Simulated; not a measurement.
# What BiSb (model cell, started as rocksalt type) distorts into

Which phase does BiSb (model cell, started as rocksalt type) fall into along its unstable mode, and how much energy does it gain?

Method: DFT PBE, scalar-relativistic, plane waves, PAW.

The structure was built from a prototype and need not be the compound's stable phase.

### 1. The structure

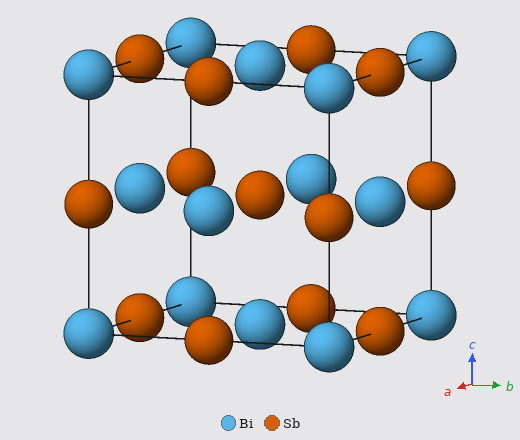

The cell as given, slightly off an axis (bismuth blue, antimony orange). This picture shows the conventional cell, with its axes. Some periodic images of atoms are drawn too.

Coordinates:

```cif
data_structure
_symmetry_space_group_name_H-M 'P 1'
_symmetry_Int_Tables_number 1
_cell_length_a 4.5226
_cell_length_b 4.5226
_cell_length_c 4.5226
_cell_angle_alpha 60.000
_cell_angle_beta 60.000
_cell_angle_gamma 60.000
_cell_volume 65.41
loop_
_atom_site_label
_atom_site_type_symbol
_atom_site_fract_x
_atom_site_fract_y
_atom_site_fract_z
_atom_site_occupancy
Bi1 Bi 0.00000 0.00000 0.00000 1
Sb2 Sb 0.50000 0.50000 0.50000 1
```

### 2. Response at finite wavevector

The cell comes from relaxations at this level that are not shown. Stability and thermal properties need the whole zone. Linear response on a 4×4×4 q mesh gives force constants as far as a supercell of that size would.

Contents of input.yaml:

```yaml
crystal:
  lattice:
    - [0.0, 3.1979406162, 3.1979406162]
    - [3.1979406162, 0.0, 3.1979406162]
    - [3.1979406162, 3.1979406162, 0.0]
  atoms:
    - { symbol: Bi, position: [0.0, 0.0, 0.0] }
    - { symbol: Sb, position: [0.5, 0.5, 0.5] }
kpoints:
  mp_grid: { grid: [12, 12, 12] }
hamiltonian:
  xc: pbe
scf:
  occupations: { method: methfessel_paxton, width: 0.15 }
output:
  eigenvalues: true
phonons:
  method: dfpt
  qmesh: [4, 4, 4]
  temperatures: { t_max: 1000, t_step: 50 }
  qpath:
    path:
      - [[0.0, 0.0, 0.0], [0.5, 0.0, 0.5], [0.625, 0.25, 0.625]]
      - [[0.375, 0.375, 0.75], [0.0, 0.0, 0.0], [0.5, 0.5, 0.5], [0.5, 0.25, 0.75], [0.5, 0.0, 0.5]]
    npoints: 10
```

Run with:

```sh
> dft run input.yaml --threads 4 --pin off --max-ram 7168MiB --backend cpu --events-out ev --progress --plain --runs-dir out
```

Numbers of over 12 decimals in the logs are rounded to 6 here.

Log:

```text
Engine: dft, aarch64-unknown-linux-gnu
Pseudopotentials: kind: paw
Pseudopotential: Bi, paw, valence charge 15, recommended cutoff 420 eV (normal), Bi.paw
Pseudopotential: Sb, paw, valence charge 15, recommended cutoff 420 eV (normal), Sb.paw
Functional definition: PBE
  parameter kappa = 0.804
  parameter beta = 0.066725
  exchange = pbe_x(kappa = kappa, mu = beta*pi^2/3)
  correlation = pbe_c(beta = beta)
Crystal: 2 atoms, lattice volume = 65.410 Å³
Basis set: ecut = 420 eV, 1243 PW (Γ), exchange–correlation on 64×64×64 points (8 copies of the dense FFT grid, shifted against one another)
Bands: 19, of which v1, the nominal top of the filled ones, is band 15 counted from 1 (14 counted from 0)
Symmetry: 48 space group operations
k-points: 72 of 1728
Non-local potential: Bi, projectors of the file, l = 0: 2, l = 1: 2, l = 2: 2, l = 3: 2
Non-local potential: Sb, projectors of the file, l = 0: 2, l = 1: 2, l = 2: 2, l = 3: 2
PAW form: soft (Blöchl's): semilocal exchange-correlation on the pseudo side does not see the compensation charge
PAW one-centre angular grid: Bi, 590 points (default); XC on 64 Gauss nodes
PAW one-centre angular grid: Sb, 590 points (default); XC on 64 Gauss nodes
Initial density: superposition of atomic densities (neutral atoms: chi_scale 0, normalization atom), corrected by the library's trained network
Initial wavefunctions: pseudopotential atomic-orbital guess
Functional: x = pbe(κ = 0.804, μ = 0.219515), c = pbe(β = 0.066725)
SCF iter   1: F=—  HF=-18880.965048 eV  |F-HF|=—  |Δ(HF+E_count)|=         —  Δρ=1.30e-3  dr2=1.99e-3  ethr=1.77e-3  ⟨swp⟩=5.8  Hψ=6724  notcnv=0
preconditioner: auto → Kerker (q_TF=auto, 2.396 Å⁻¹)  [metal: Δε(μ)=0.030 eV  Ē_g=8.644 eV  σ=0.150 eV  W_gap=0.16  n_scr=14 (ndim 8)  ℏωp=14.5 eV  f_vac=0.003  D(μ)=0.79/eV (n_scr^D=0)]
SCF iter   2: F=—  HF=-18880.962855 eV  |F-HF|=—  |Δ(HF+E_count)|=   2.19e-3  S|Δr|=    0.00e0  Δρ=6.48e-4  dr2=4.94e-4  ethr=6.65e-6  ⟨swp⟩=2.5  Hψ=3061  notcnv=0
SCF iter   3: F=—  HF=-18880.962838 eV  |F-HF|=—  |Δ(HF+E_count)|=   1.77e-5  S|Δr|=    0.00e0  Δρ=2.24e-4  dr2=3.25e-5  ethr=1.65e-6  ⟨swp⟩=2.9  Hψ=2429  notcnv=0
SCF iter   4: F=—  HF=-18880.962837 eV  |F-HF|=—  |Δ(HF+E_count)|=   6.12e-7  S|Δr|=    0.00e0  Δρ=1.05e-4  dr2=7.29e-6  ethr=1.08e-7  ⟨swp⟩=2.2  Hψ=2217  notcnv=0
SCF iter   5: F=—  HF=-18880.962851 eV  |F-HF|=—  |Δ(HF+E_count)|=   1.41e-5  S|Δr|=    0.00e0  Δρ=3.74e-5  dr2=1.08e-6  ethr=2.43e-8  ⟨swp⟩=2.0  Hψ=2450  notcnv=0
SCF iter   6: F=—  HF=-18880.962845 eV  |F-HF|=—  |Δ(HF+E_count)|=   5.71e-6  S|Δr|=    0.00e0  Δρ=1.20e-5  dr2=1.17e-7  ethr=3.60e-9  ⟨swp⟩=2.3  Hψ=2113  notcnv=0
SCF iter   7: F=—  HF=-18880.962845 eV  |F-HF|=—  |Δ(HF+E_count)|=   8.01e-9  S|Δr|=    0.00e0  Δρ=2.47e-6  dr2=4.85e-9  ethr=3.90e-10  ⟨swp⟩=2.0  Hψ=2452  notcnv=0
SCF iter   8: F=—  HF=-18880.962845 eV  |F-HF|=—  |Δ(HF+E_count)|=   4.79e-9  S|Δr|=    0.00e0  Δρ=1.13e-6  dr2=5.69e-10  ethr=1.62e-11  ⟨swp⟩=2.0  Hψ=2101  notcnv=0
SCF iter   9: F=—  HF=-18880.962845 eV  |F-HF|=—  |Δ(HF+E_count)|=  8.00e-11  S|Δr|=    0.00e0  Δρ=3.93e-7  dr2=8.85e-11  ethr=1.90e-12  ⟨swp⟩=2.1  Hψ=2183  notcnv=0
SCF iter  10: F=-18880.962845 eV  HF=-18880.962845 eV  |F-HF|=1.09e-11  |Δ(HF+E_count)|=  2.91e-11  S|Δr|=    0.00e0  Δρ=4.49e-8  dr2=1.40e-12  ethr=1.00e-12  ⟨swp⟩=4.9  Hψ=7195  notcnv=0
SCF 1 converged in 10 iterations: F = -18880.962845 eV  dr2 = 1.40e-12
  greatest PAW one-centre occupation: 0.996 electrons in one spin orbital (limit 2), on the Sb atom at site 1 (counted from 0), in its partial waves of l = 2
Initial density: read from a saved state, or passed on in memory by an earlier SCF of this step, an earlier step, the calling program or the single point that the run made first
iter 1 solved again at ethr=2.06e-7 eV; its pass at ethr=3.10e-3 eV (dr2=6.17e-5 eV) is discarded
SCF iter   1: F=—  HF=-18880.962856 eV  |F-HF|=—  |Δ(HF+E_count)|=         —  Δρ=2.01e-6  dr2=1.68e-9  ethr=2.06e-7  ⟨swp⟩=3.7  Hψ=10747  notcnv=0
eigensolver tolerance schedule: the retry pair's looser diagonalisation over-reported the residual by 36768.13 of it (diagonalisation noise at an unbounded share of the residual, at the tolerance the schedule requests for it); recorded, not acted on — ethr = c·dr2/N_el stays at c = 1.0e-1
preconditioner: auto → Kerker (q_TF=auto, 2.396 Å⁻¹)  [metal: Δε(μ)=0.048 eV  Ē_g=8.641 eV  σ=0.150 eV  W_gap=0.26  n_scr=14 (ndim 8)  ℏωp=14.5 eV  f_vac=0.001  D(μ)=0.79/eV (n_scr^D=0)]
SCF iter   2: F=—  HF=-18880.962845 eV  |F-HF|=—  |Δ(HF+E_count)|=   1.03e-5  S|Δr|=    0.00e0  Δρ=1.18e-6  dr2=6.52e-10  ethr=5.59e-12  ⟨swp⟩=3.8  Hψ=3775  notcnv=0
SCF iter   3: F=—  HF=-18880.962845 eV  |F-HF|=—  |Δ(HF+E_count)|=  2.47e-10  S|Δr|=    0.00e0  Δρ=7.36e-7  dr2=2.37e-10  ethr=2.17e-12  ⟨swp⟩=2.2  Hψ=2454  notcnv=0
SCF iter   4: F=—  HF=-18880.962845 eV  |F-HF|=—  |Δ(HF+E_count)|=  9.82e-11  S|Δr|=    0.00e0  Δρ=3.63e-7  dr2=5.39e-11  ethr=1.00e-12  ⟨swp⟩=2.1  Hψ=2443  notcnv=0
SCF iter   5: F=—  HF=-18880.962845 eV  |F-HF|=—  |Δ(HF+E_count)|=  1.09e-11  S|Δr|=    0.00e0  Δρ=2.38e-7  dr2=2.37e-11  ethr=1.00e-12  ⟨swp⟩=1.0  Hψ=1368  notcnv=0
SCF iter   6: F=-18880.962845 eV  HF=-18880.962845 eV  |F-HF|=3.64e-12  |Δ(HF+E_count)|=  1.09e-11  S|Δr|=    0.00e0  Δρ=1.39e-7  dr2=8.06e-12  ethr=1.00e-12  ⟨swp⟩=1.0  Hψ=3043  notcnv=0
SCF 2 converged in 6 iterations: F = -18880.962845 eV  dr2 = 8.06e-12
phonons: the bands overlap, so this run is a metal and interpolates without the dipole-dipole term. If the crystal is really an insulator or semiconductor, its LO-TO splitting is missing
NSCF: frozen V_eff on 72 k-points
WARN: eigensolver did not converge in 2 slots of this pass, the one above among them; of largest residual over every band (k=6): 1 band(s) unlocked (lowest unlocked band 18, counted from 0; max residual 1.34e-3 eV among the unlocked bands, 1.34e-3 eV over every band); of lowest unlocked band (k=6): band 18
NSCF: frozen V_eff on 163 k-points
DFPT response loops at q = (0, 0, 0) (fractional): preconditioner auto → Kerker (q_TF=auto, 2.396 Å⁻¹) (partly filled bands, converged f_vac=0.001); β = 1.00, the filter's whole step (`scf.mixing.beta` (0.50) is not read by the response loops under this deck's `scf.mixing.preconditioner`; to damp them name `kerker` or `kerker_dos`, under which they read `scf.mixing.beta`, and type it under 1.00, their step now; both keys bind the ground state too); Broyden in place of MSR1
NSCF: frozen V_eff on 1872 k-points
DFPT response loops at q = (0, 0, 0.25) (fractional): mixed as the last ones told, above
NSCF: frozen V_eff on 952 k-points
DFPT response loops at q = (0, 0, -0.5) (fractional): mixed as the last ones told, above
NSCF: frozen V_eff on 1020 k-points
DFPT response loops at q = (0, 0.25, 0.25) (fractional): mixed as the last ones told, above
NSCF: frozen V_eff on 3456 k-points
DFPT response loops at q = (0, 0.25, -0.5) (fractional): mixed as the last ones told, above
NSCF: frozen V_eff on 1872 k-points
DFPT response loops at q = (0, 0.25, -0.25) (fractional): mixed as the last ones told, above
NSCF: frozen V_eff on 560 k-points
DFPT response loops at q = (0, -0.5, -0.5) (fractional): mixed as the last ones told, above
NSCF: frozen V_eff on 1020 k-points
DFPT response loops at q = (0.25, -0.5, -0.25) (fractional): mixed as the last ones told, above
SCF converged after 10 iterations
Stability not checked: this state was not tested for a lower state beside it, because cold or Methfessel-Paxton smearing, or corrected tetrahedra, fill the levels in a way that the test cannot read (fill_not_monotonic; see scf.lower_state_search)
Free energy (F): -18880.962845 eV
Harris-Foulkes:  -18880.962845 eV  (|F-HF|=1.09e-11)
Internal energy: -18880.963201 eV  (E = F + TS)
E sigma→0 (E₀):  -18880.962934 eV
Entropy (-TS):   0.000356 eV (0.178 meV/atom)
Fermi energy:    9.703186 eV
--- Per-component energies (eV) ---
  E_band       = -278.433485
  E_kinetic    = 508.146485
  E_local      = -3129.718492  (includes V_loc(G=0)·N_el)
  E_nonlocal   = 922.305317
  E_hartree    = 1220.730980
  E_xc         = -289.381842
  E_vxc        = -240.014561  (∫ρ·V_xc dr)
  E_paw        = -15238.502306  (= ΣΔE_a)
  E_vpaw       = -780.613711  (= ΣTr[D̂ρ^β])
  E_aug_tail   = -0.000439  (compensation charges beyond the density's cutoff)
  E_ewald      = -2874.542905
  E_smearing   = 0.000356  (= −TS)
  E_closure    = 0.000000  (closes the sum)
  Σ components = -18880.962845   (vs F -18880.962845, Δ=0.00e0)
--- Band table (eV; the first three rows and the last of 72) ---
  k-point 0: bands = [... 11 lower, 3.7065, 8.2855, 8.2855, 8.2855, 12.9007, 12.9007, 12.9007, 14.9022]
  k-point 1: bands = [... 11 lower, 3.4846, 8.3056, 8.3056, 8.3877, 12.5934, 12.6115, 12.6115, 14.7412]
  k-point 2: bands = [... 11 lower, 2.9103, 8.3718, 8.3718, 8.6146, 11.9382, 11.9615, 11.9615, 14.7042]
  k-point 71: bands = [... 11 lower, 0.9333, 5.3805, 5.3805, 9.7508, 10.0729, 15.0015, 15.0015, 15.6526]
--- Phonons (Γ-DFPT): 2 representative perturbations + reference (Σ response iterations 6) ---
  ASR residual: 4.497e-5 → 0.000e0 eV/Å²; symmetrization residual: 4.618e-5 eV/Å²
  ASR residual per site (eV/Å²): 4.50e-5 1.58e-5
  Γ frequencies (cm⁻¹): -109.31 -109.31 -109.31 0.00 0.00 0.00
--- Phonons (arbitrary-q DFPT): 8 irreducible q on the 4×4×4 mesh ---
  q = [0.0000, 0.0000, 0.0000] (star 1, of the zone-centre solve; hermiticity 2.73e-5, symmetrization 1.77e-12): -109.31 -109.31 -109.31 -0.00 -0.00 0.00
  q = [0.0000, 0.0000, 0.2500] (star 8, 2 solved perturbations on 936 of 1728 k-point pairs; hermiticity 8.57e-6, symmetrization 3.49e-12): 45.72 45.72 58.65 96.60 96.60 110.28
  q = [0.0000, 0.0000, -0.5000] (star 4, 2 solved perturbations on 476 of 1728 k-point pairs; hermiticity 1.34e-8, symmetrization 7.38e-9): 71.88 71.88 91.58 102.13 102.13 114.31
  q = [0.0000, 0.2500, 0.2500] (star 6, 4 solved perturbations in 1608 linear systems a pass and spin channel, the states on 510 of 1728 k-point pairs; hermiticity 3.96e-5, symmetrization 1.49e-12): 16.83 16.83 43.40 43.40 75.35 101.37
  q = [0.0000, 0.2500, -0.5000] (star 24, 4 solved perturbations in 5328 linear systems a pass and spin channel, the states on 1728 of 1728 k-point pairs; hermiticity 7.31e-5, symmetrization 6.35e-9): 48.27 50.68 58.25 85.55 88.29 101.45
  q = [0.0000, 0.2500, -0.2500] (star 12, 4 solved perturbations in 2892 linear systems a pass and spin channel, the states on 936 of 1728 k-point pairs; hermiticity 2.74e-5, symmetrization 2.38e-12): 24.78 38.35 67.57 82.35 96.47 107.32
  q = [0.0000, -0.5000, -0.5000] (star 3, 4 solved perturbations in 886 linear systems a pass and spin channel, the states on 280 of 1728 k-point pairs; hermiticity 5.58e-5, symmetrization 5.89e-8): 17.54 17.54 29.30 63.29 69.51 69.51
  q = [0.2500, -0.5000, -0.2500] (star 6, 4 solved perturbations in 1544 linear systems a pass and spin channel, the states on 510 of 1728 k-point pairs; hermiticity 2.49e-5, symmetrization 1.32e-8): 30.50 30.50 65.55 65.55 72.14 101.04
  sum rule: each row above includes the acoustic sum rule's correction from the zone centre's row sums; it moved no ω² by more than (0.24 cm⁻¹)²
  mesh force constants: q→R imaginary residual 2.72e-18; ASR residual 4.497e-5 → 0.000e0 eV/Å²; symmetrization residual 2.220e-15 eV/Å²
  interpolated dispersion: 62 rows × 6 modes
  density of states and harmonic sums: on the 20×20×20 q-mesh, interpolated from the force constants of a 4×4×4 supercell (no non-analytic term)
  largest difference from the sums on the solved wave vectors: F 4.74e-3 eV, S 7.42e-6 and C_V 2.13e-6 eV/K
  zero-point energy: 0.025196 eV/cell   skipped modes (ω ≤ 0): 47, of them read as no rigid motion or as one in doubt: 44 (8.188e-2 modes/cell left out, lowest -109.31 cm⁻¹)   left out of the sums: 1.37e-2 of the cell's modes: C_V's classical limit lies that fraction below 3 k_B per atom; for a crystal, a wire or a layer, F and S can be off by more, and a phonons.interpolated_qmesh denser along its periods is the remedy for the sampling
```

The job ended after 7 min (4 threads of Arm Neoverse V2, shared host; peak memory 4 GiB).

Numbers from this step:

* volume per atom: 32.70 Å³
* gap on the k-mesh: 0 eV
* sum-rule residual before enforcement: 4.50e-5 eV/Å²
* lowest frequency on the path: -109.3 cm⁻¹
* point group: m-3m
* highest frequency on the path or at a solved wavevector: 126.2 cm⁻¹
* highest optical mode at the zone centre (no LO-TO term): -109.3 cm⁻¹
* lowest optical zone-centre mode: -109.3 cm⁻¹
* lowest mode on the q mesh (acoustic modes at Γ apart): -109.3 cm⁻¹

Frequencies (cm⁻¹) solved at each irreducible wavevector; negative means imaginary. Frequencies by wavevector, by row:

```csv
q in reciprocal lattice units,star,mode 1,mode 2,mode 3,mode 4,mode 5,mode 6
0 0 0,1,-109.3,-109.3,-109.3,0,0,0
0 0 0.25,8,45.7,45.7,58.6,96.6,96.6,110.3
0 0 -0.5,4,71.9,71.9,91.6,102.1,102.1,114.3
0 0.25 0.25,6,16.8,16.8,43.4,43.4,75.3,101.4
0 0.25 -0.5,24,48.3,50.7,58.2,85.5,88.3,101.5
0 0.25 -0.25,12,24.8,38.4,67.6,82.3,96.5,107.3
0 -0.5 -0.5,3,17.5,17.5,29.3,63.3,69.5,69.5
0.25 -0.5 -0.25,6,30.5,30.5,65.5,65.5,72.1,101
```

Interpolated from a 4×4×4 q mesh. Phonon branches along the path, in cm⁻¹:

```csv
point,branch 1,branch 2,branch 3,branch 4,branch 5,branch 6
Γ,-109,-109,-109,0,0,0
X,18,18,29,63,70,70
U,38,38,49,54,90,106
jump to K,38,38,49,54,90,106
Γ,-109,-109,-109,0,0,0
L,72,72,92,102,102,114
W,30,30,66,66,72,101
X,18,18,29,63,70,70
```

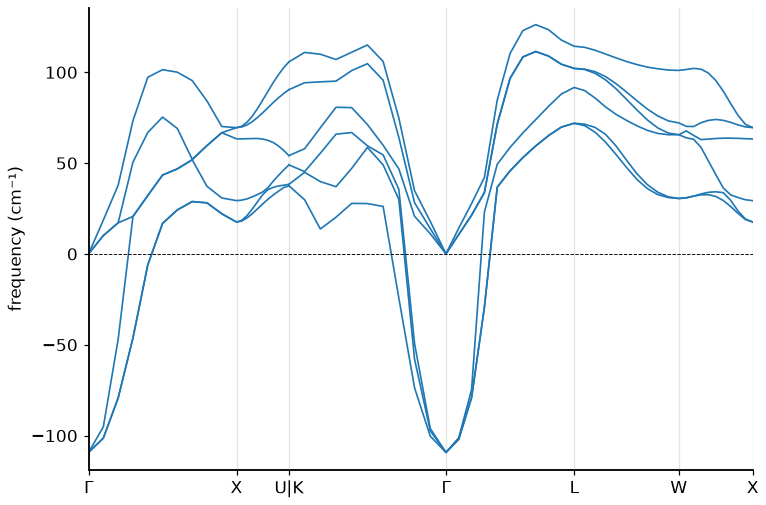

Phonon branches along the path.

Symmetry leaves 8 wavevectors to solve. The lowest mode among them, the acoustic zeros apart, lies at Γ and is imaginary, 109.3i cm⁻¹, so the energy falls along it.

### 3. The mode frozen in, largest atomic shift 0 Å

The mode followed lies at Γ with frequency 109.3i cm⁻¹ and is 3-fold degenerate, the softest among the wavevectors solved. At small amplitude the distorted cell has space group no. 160 by a symmetry search on the positions. The undistorted cell that holds it gives the zero of energy on the same k mesh.

input.yaml, the sections that differ from step 2:

```yaml
output:
  forces: true
  stress: true
  eigenvalues: true
# crystal, kpoints, hamiltonian, scf: as in step 2
# phonons: removed
```

Log:

```text
[...]
Crystal: 2 atoms, lattice volume = 65.410 Å³
Basis set: ecut = 420 eV, 1243 PW (Γ), exchange–correlation on 64×64×64 points (8 copies of the dense FFT grid, shifted against one another)
Bands: 19, of which v1, the nominal top of the filled ones, is band 15 counted from 1 (14 counted from 0)
Symmetry: 48 space group operations
[...]
k-points: 72 of 1728
[...]
--- Band table (eV; the first three rows and the last of 72) ---
  k-point 0: bands = [... 11 lower, 3.7065, 8.2855, 8.2855, 8.2855, 12.9007, 12.9007, 12.9007, 14.9022]
  k-point 1: bands = [... 11 lower, 3.4846, 8.3056, 8.3056, 8.3878, 12.5934, 12.6115, 12.6115, 14.7413]
  k-point 2: bands = [... 11 lower, 2.9103, 8.3718, 8.3718, 8.6146, 11.9382, 11.9615, 11.9615, 14.7043]
  k-point 71: bands = [... 11 lower, 0.9333, 5.3805, 5.3805, 9.7508, 10.0729, 15.0015, 15.0015, 15.6527]
[key lines of the parts left out:]
SCF converged after 7 iterations
Free energy (F): -18880.962845 eV
Fermi energy:    9.703201 eV
P = ⅓ Tr σ = -0.0056 GPa (-0.056 kbar)
```

Run time: 1.2 s. Hardware: 4 threads; peak memory 0.4 GiB; 4.1 s of CPU time.

Numbers from this step:

| Property | Result |
| --- | --- |
| pressure | -0.005567 GPa |
| energy from the undistorted cell | 0 meV/atom |

The run ends at a pressure of -0.01 GPa.

### 4. The mode frozen in, largest atomic shift 0.22 Å

The atoms are moved along the unstable eigenvector, the largest shift by 0.22 Å, with the cell fixed.

input.yaml, the sections that differ from step 3:

```yaml
crystal:
  lattice:
    - [0.0, 3.1979406162, 3.1979406162]
    - [3.1979406162, 0.0, 3.1979406162]
    - [3.1979406162, 3.1979406162, 0.0]
  atoms:
    - { symbol: Bi, position: [-0.0347121889, 0.0115707296, 0.0115707296] }
    - { symbol: Sb, position: [0.5595775881, 0.480140804, 0.480140804] }
# kpoints, hamiltonian, scf, output: as in step 3
```

Log:

```text
[...]
Crystal: 2 atoms, lattice volume = 65.410 Å³
Basis set: ecut = 420 eV, 1243 PW (Γ), exchange–correlation on 64×64×64 points (8 copies of the dense FFT grid, shifted against one another)
Bands: 19, of which v1, the nominal top of the filled ones, is band 15 counted from 1 (14 counted from 0)
Symmetry: 6 space group operations
[...]
k-points: 189 of 1728 (time reversal used)
[...]
--- Band table (eV; the first three rows and the last of 189) ---
  k-point 0: bands = [... 11 lower, 3.8213, 8.1835, 8.1835, 8.5451, 12.2613, 12.8040, 12.8040, 15.0941]
  k-point 1: bands = [... 11 lower, 3.5860, 8.1866, 8.2728, 8.5653, 12.1246, 12.5702, 12.6135, 14.8348]
  k-point 2: bands = [... 11 lower, 2.9830, 8.2009, 8.4254, 8.6585, 11.6991, 12.0797, 12.1311, 14.6706]
  k-point 188: bands = [... 11 lower, 0.8028, 8.7556, 8.7556, 8.7884, 10.0078, 10.0078, 10.5005, 17.2207]
[key lines of the parts left out:]
SCF converged after 6 iterations
Free energy (F): -18881.016702 eV
Fermi energy:    9.692723 eV
P = ⅓ Tr σ = 1.8985 GPa (18.985 kbar)
```

Wall time 4.5 s (4 threads); peak memory 0.54 GiB.

Numbers from this step:

- pressure: 1.899 GPa
- gap on the k-mesh: 0.1220 eV
- energy from the undistorted cell: -26.98 meV/atom

The energy, extrapolated to zero smearing, is -26.98 meV/atom against the undistorted cell.

The run ends at a pressure of 1.90 GPa, with forces up to 0.22 eV/Å.

### 5. Energy along the mode, all amplitudes (two of the runs are shown above)

An imaginary frequency means negative curvature, so the energy should fall and then rise again as anharmonic terms take over.

This step gave:

```yaml
depth_at_the_lowest_point_sampled: 26.98 meV/atom
largest_atomic_shift_at_that_point: 0.22 Å
```

The energy from the parent by largest atomic shift:

```csv
largest atomic shift (Å),energy from the parent (meV/atom)
0.000,0
0.040,-3.31
0.080,-12.3
0.140,-26.2
0.220,-27.0
0.320,19.2
```

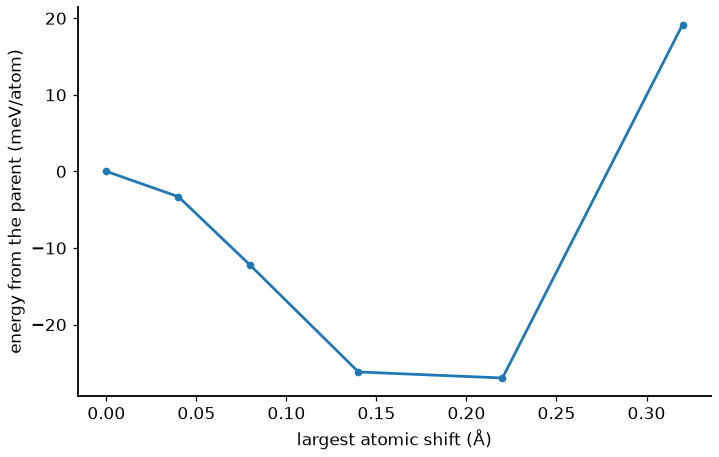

Energy from the parent against largest atomic shift.

Displacement at unit largest shift by atom:

```csv
atom,x (Å),y (Å),z (Å),size
Bi1,0.336,-0.336,-0.336,0.582
Sb2,-0.577,0.577,0.577,0.999
```

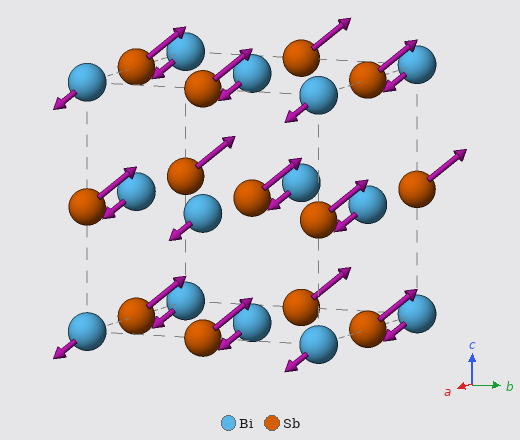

Displacement at unit largest shift as arrows, the longest 0.999 Å. Some periodic images of atoms are drawn too.

The lowest of the steps tried is at 0.22 Å, 27.0 meV/atom below the parent; the bottom of the well need not coincide with a step.

(Continued in part 2 of 3.)

[Logs are printed without paths, hosts, clocks, repeated set-up lines and the standing remarks that a program may print on its own settings, such as how far it seeks lower states.]

[Hosts, paths, dates, database ids (printed as entryN), source tags and the programs' standing remarks are cut or masked in the printed files.]
